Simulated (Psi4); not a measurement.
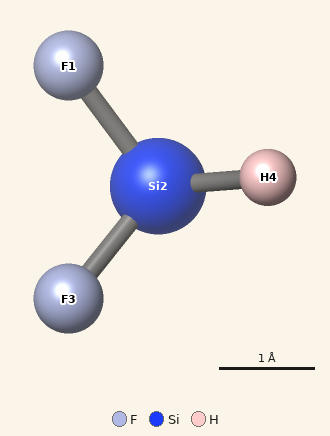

The structure as given in the input (ball-and-stick view, seen at a tilt; atoms are numbered from 1 in the order of the input). Bond lengths as drawn: F–Si 1.61 Å and H–Si 1.44 Å.

## Excited-state calculation of SiHF$_{2}$ (part 1 of 2)

System: SiHF$_{2}$, multiplicity 2, SMILES F[SiH]F.
Method: TDHF/jun-cc-pVTZ, UHF (Psi4 1.11).

The geometry comes from this level: GFN2-xTB.

**Input file (f2hsi.py)**
```python
import psi4

psi4.set_memory('1600 MB')
psi4.set_num_threads(1)
psi4.set_output_file('f2hsi.out', False)

m = psi4.geometry("""
0 2
F      1.226950     0.652980    -0.410280
Si    -0.028060    -0.342890    -0.301090
F     -1.234200     0.716240    -0.252780
H      0.035310    -1.026330     0.964150
symmetry c1
no_reorient
no_com
""")

options = {'basis': 'jun-cc-pVTZ', 'reference': 'uhf', 'save_jk': True, 'orbital_optimizer_package': 'ooo'}
psi4.set_options(options)

from psi4.driver.procrouting.response.scf_response import tdscf_excitations
e, wfn = psi4.energy("hf", molecule=m, return_wfn=True)
states = tdscf_excitations(wfn, states=8, tda=False)
for k, s in enumerate(states, 1):
    print(f"root {k}: {s['EXCITATION ENERGY'] * 27.211386:.4f} eV  f = {s['OSCILLATOR STRENGTH (LEN)']:.4f}  {s['SYMMETRY']}")
print(f'total energy {e:.8f} hartree = {e * 27.211386:.5f} eV')
for k, v in sorted(psi4.core.scalar_variables().items()):
    print(f'{k:45s} {v:18.10f}')
```

Run as:
```bash
python f2hsi.py
```

**Log**
```
Psi4 1.11 release

   => Loading Basis Set <=

    Name: JUN-CC-PVTZ
    Role: ORBITAL
    Keyword: BASIS

         ---------------------------------------------------------
                                   SCF
                              UHF Reference
                        1 Threads,   1525 MiB Core
         ---------------------------------------------------------

  ==> Geometry <==

    Molecular point group: c1
    Full point group: C1

    Geometry (in Angstrom), charge = 0, multiplicity = 2:

       Center              X                  Y                   Z               Mass
    ------------   -----------------  -----------------  -----------------  -----------------
         F            1.226950000000     0.652980000000    -0.410280000000    18.998403162730
         SI          -0.028060000000    -0.342890000000    -0.301090000000    27.976926534650
         F           -1.234200000000     0.716240000000    -0.252780000000    18.998403162730
         H            0.035310000000    -1.026330000000     0.964150000000     1.007825032230

  Running in c1 symmetry.

  Rotational constants: A =      0.56507  B =      0.26825  C =      0.20405 [cm^-1]
  Rotational constants: A =  16940.32177  B =   8041.91496  C =   6117.25319 [MHz]
  Nuclear repulsion =  109.410123050686863

  Charge       = 0
  Multiplicity = 2
  Electrons    = 33
  Nalpha       = 17
  Nbeta        = 16

  ==> Algorithm <==

  SCF Algorithm Type is DF.
  DIIS enabled.
  MOM disabled.
  Fractional occupation disabled.
  Guess Type is SAD.
  Energy threshold   = 1.00e-06
  Density threshold  = 1.00e-06
  Integral threshold = 1.00e-12

  ==> Primary Basis <==

  Basis Set: JUN-CC-PVTZ
    Blend: JUN-CC-PVTZ
    Number of shells: 47
    Number of basis functions: 135
    Number of Cartesian functions: 154
    Spherical Harmonics?: true
    Max angular momentum: 3

   => Loading Basis Set <=

    Name: (JUN-CC-PVTZ AUX)
    Role: JKFIT
    Keyword: DF_BASIS_SCF

  ==> Integral Setup <==

  DFHelper Memory: AOs need 0.053 GiB; user supplied 1.118 GiB.
  SCF_SUBTYPE=INCORE selected. In-core MEM_DF algorithm will be used.
  Using in-core AOs.

  ==> MemDFJK: Density-Fitted J/K Matrices <==

    J tasked:                   Yes
    K tasked:                   Yes
    wK tasked:                   No
    Memory [MiB]:              1144
    Algorithm:                 Core
    Schwarz Cutoff:           1E-12
    Mask sparsity (%):       0.5816
    Fitting Condition:        1E-10

   => Auxiliary Basis Set <=

  Basis Set: (JUN-CC-PVTZ AUX)
    Blend: JUN-CC-PVTZ-JKFIT
    Number of shells: 109
    Number of basis functions: 357
    Number of Cartesian functions: 432
    Spherical Harmonics?: true
    Max angular momentum: 4

  Minimum eigenvalue in the overlap matrix is 5.1624602424E-04.
  Reciprocal condition number of the overlap matrix is 8.0618369395E-05.
    Using symmetric orthogonalization.

  ==> Pre-Iterations <==

  SCF Guess: Superposition of Atomic Densities via on-the-fly atomic UHF (no occupation information).

   -------------------------
    Irrep   Nso     Nmo
   -------------------------
     A        135     135
   -------------------------
    Total     135     135
   -------------------------

  ==> Iterations <==

                           Total Energy        Delta E     RMS |[F,P]|

   @DF-UHF iter SAD:  -487.67550749134114   -4.87676e+02   0.00000e+00
   @DF-UHF iter   1:  -488.49437853362616   -4.88494e+02   3.30451e-03 ADIIS+DIIS
   @DF-UHF iter   2:  -488.54431843128401   -4.99399e-02   2.28148e-03 EDIIS+DIIS
   @DF-UHF iter   3:  -488.56918908371910   -2.48707e-02   2.10327e-04 ADIIS+DIIS
   @DF-UHF iter   4:  -488.57025502790583   -1.06594e-03   6.15788e-05 DIIS
   @DF-UHF iter   5:  -488.57036820857917   -1.13181e-04   1.60019e-05 DIIS
   @DF-UHF iter   6:  -488.57037603910231   -7.83052e-06   5.58727e-06 DIIS
   @DF-UHF iter   7:  -488.57037700603286   -9.66931e-07   2.37368e-06 DIIS
   @DF-UHF iter   8:  -488.57037715455584   -1.48523e-07   1.13926e-06 DIIS
   @DF-UHF iter   9:  -488.57037718705971   -3.25039e-08   3.67948e-07 Converged
  Energy and wave function converged.

  ==> Post-Iterations <==

   @Spin Contamination Metric:   4.197786322E-03
   @S^2 Expected:                7.500000000E-01
   @S^2 Observed:                7.541977863E-01
   @S   Expected:                5.000000000E-01
   @S   Observed:                5.000000000E-01

    Orbital Energies [Eh]
    ---------------------

    Alpha Occupied:

       1A    -68.875132     2A    -26.301182     3A    -26.301166
       4A     -6.215952     5A     -4.326934     6A     -4.319587
       7A     -4.318321     8A     -1.613123     9A     -1.590886
      10A     -0.808537    11A     -0.719802    12A     -0.704352
      13A     -0.699371    14A     -0.665654    15A     -0.641447
      16A     -0.596092    17A     -0.392392

    Alpha Virtual:

      18A      0.044971    19A      0.047693    20A      0.059125
      21A      0.068570    22A      0.122618    23A      0.126247
      24A      0.160387    25A      0.162986    26A      0.166019
      27A      0.166973    28A      0.209885    29A      0.265957
      30A      0.273807    31A      0.283237    32A      0.285247
      33A      0.290430    34A      0.295227    35A      0.308664
      36A      0.373718    37A      0.401554    38A      0.460266
      39A      0.465819    40A      0.475372    41A      0.494481
      42A      0.524282    43A      0.526899    44A      0.577407
      45A      0.619201    46A      0.750412    47A      0.783708
      48A      0.812118    49A      0.946544    50A      0.956383
      51A      1.005773    52A      1.008123    53A      1.011434
      54A      1.035540    55A      1.058251    56A      1.082777
      57A      1.117103    58A      1.120866    59A      1.137316
      60A      1.229750    61A      1.276849    62A      1.278318
      63A      1.326151    64A      1.329898    65A      1.358776
      66A      1.380964    67A      1.420965    68A      1.471441
      69A      1.477568    70A      1.568031    71A      1.605188
      72A      1.658029    73A      1.665101    74A      1.685401
      75A      1.743097    76A      1.759472    77A      1.855583
      78A      1.859400    79A      2.375231    80A      2.512800
      81A      2.658904    82A      2.754832    83A      2.866705
      84A      2.905927    85A      2.921773    86A      2.929790
      87A      2.965559    88A      2.983752    89A      3.001262
      90A      3.121316    91A      3.151172    92A      3.161557
      93A      3.361551    94A      3.511208    95A      3.595889
      96A      3.687692    97A      3.900467    98A      3.927575
      99A      4.250645   100A      4.325595   101A      4.337496
     102A      4.758103   103A      5.326737   104A      5.342325
     105A      5.347076   106A      5.381766   107A      5.590321
     108A      5.865426   109A      5.867044   110A      7.367655
     111A      7.384872   112A      7.386209   113A      7.389594
     114A      7.393663   115A      7.412297   116A      7.413703
     117A      7.461239   118A      7.548520   119A      7.551483
     120A      7.562658   121A      7.595730   122A      7.665397
     123A      7.686598   124A      9.311367   125A      9.335777
     126A      9.346489   127A      9.350972   128A      9.384129
     129A      9.407653   130A      9.409157   131A      9.498744
     132A      9.539618   133A      9.598830   134A     12.707616
     135A     13.224625

    Beta Occupied:

       1A    -68.868921     2A    -26.298226     3A    -26.298208
       4A     -6.205875     5A     -4.315601     6A     -4.314977
       7A     -4.305993     8A     -1.604727     9A     -1.582500
      10A     -0.788055    11A     -0.709052    12A     -0.698770
      13A     -0.677097    14A     -0.651018    15A     -0.638924
      16A     -0.561139

    Beta Virtual:

      17A      0.014964    18A      0.048913    19A      0.051067
      20A      0.066500    21A      0.089971    22A      0.139302
      23A      0.141769    24A      0.161959    25A      0.166678
      26A      0.176491    27A      0.176671    28A      0.217784
      29A      0.270276    30A      0.278502    31A      0.286995
      32A      0.294029    33A      0.298164    34A      0.310052
      35A      0.315901    36A      0.379495    37A      0.440117
      38A      0.479583    39A      0.491226    40A      0.495913
      41A      0.503633    42A      0.537817    43A      0.546146
      44A      0.589899    45A      0.646986    46A      0.760161
      47A      0.796884    48A      0.823465    49A      0.950134
      50A      0.975841    51A      1.008807    52A      1.012825
      53A      1.016385    54A      1.049894    55A      1.060429
      56A      1.095519    57A      1.123571    58A      1.127415
      59A      1.140849    60A      1.240997    61A      1.286655
      62A      1.290459    63A      1.344148    64A      1.351803
      65A      1.383842    66A      1.391774    67A      1.435881
      68A      1.473724    69A      1.500253    70A      1.575863
      71A      1.608054    72A      1.663453    73A      1.682745
      74A      1.692061    75A      1.750073    76A      1.768809
      77A      1.861550    78A      1.864506    79A      2.382236
      80A      2.516361    81A      2.689444    82A      2.772471
      83A      2.870129    84A      2.908929    85A      2.923506
      86A      2.933397    87A      2.967708    88A      2.988676
      89A      3.007215    90A      3.123267    91A      3.155799
      92A      3.166372    93A      3.369246    94A      3.515991
      95A      3.603513    96A      3.695955    97A      3.910211
      98A      3.935333    99A      4.261842   100A      4.334792
     101A      4.346694   102A      4.764318   103A      5.333368
     104A      5.343857   105A      5.353662   106A      5.383685
     107A      5.594317   108A      5.870715   109A      5.872288
     110A      7.369651   111A      7.386470   112A      7.388239
     113A      7.390964   114A      7.395464   115A      7.414071
     116A      7.415067   117A      7.463425   118A      7.551123
     119A      7.553591   120A      7.564900   121A      7.597160
     122A      7.667484   123A      7.688715   124A      9.315157
     125A      9.340372   126A      9.349585   127A      9.355894
     128A      9.387360   129A      9.412377   130A      9.413988
     131A      9.500884   132A      9.543623   133A      9.602764
     134A     12.710470   135A     13.227496

    Final Occupation by Irrep:
              A
    DOCC [    16 ]
    SOCC [     1 ]
    NA   [    17 ]
    NB   [    16 ]

  @DF-UHF Final Energy:  -488.57037718705766

   => Energetics <=

    Nuclear Repulsion Energy =            109.4101230506868632
    One-Electron Energy =                -898.3519863200214104
    Two-Electron Energy =                 300.3714860822769310
    Total Energy =                       -488.5703771870576588

  UHF NO Occupations:
  HONO-2 :   15  A 1.9997935
  HONO-1 :   16  A 1.9982528
  HONO-0 :   17  A 1.0000000
  LUNO+0 :   18  A 0.0017472
  LUNO+1 :   19  A 0.0002065
  LUNO+2 :   20  A 0.0000952
  LUNO+3 :   21  A 0.0000205

Computation Completed

Properties will be evaluated at   0.000000,   0.000000,   0.000000 [a0]

Properties computed using the SCF density matrix

 Multipole Moments:

 ------------------------------------------------------------------------------------
     Multipole            Electronic (a.u.)      Nuclear  (a.u.)        Total (a.u.)
 ------------------------------------------------------------------------------------

 L = 1.  Multiply by 2.5417464519 to convert [e a0] to [Debye]
 Dipole X            :          0.7804815           -0.7989384           -0.0184569
 Dipole Y            :        -13.1332293           12.2760200           -0.8572093
 Dipole Z            :         17.4751525          -17.4207237            0.0544288
 Magnitude           :                                                    0.8591339
```

The Psi4 run behind this (4 atoms in its input) needed 16 s of wall time on one thread of Intel Xeon Platinum 8275CL (Skylake/Cascade Lake). The host was shared with other jobs, which can slow a run.
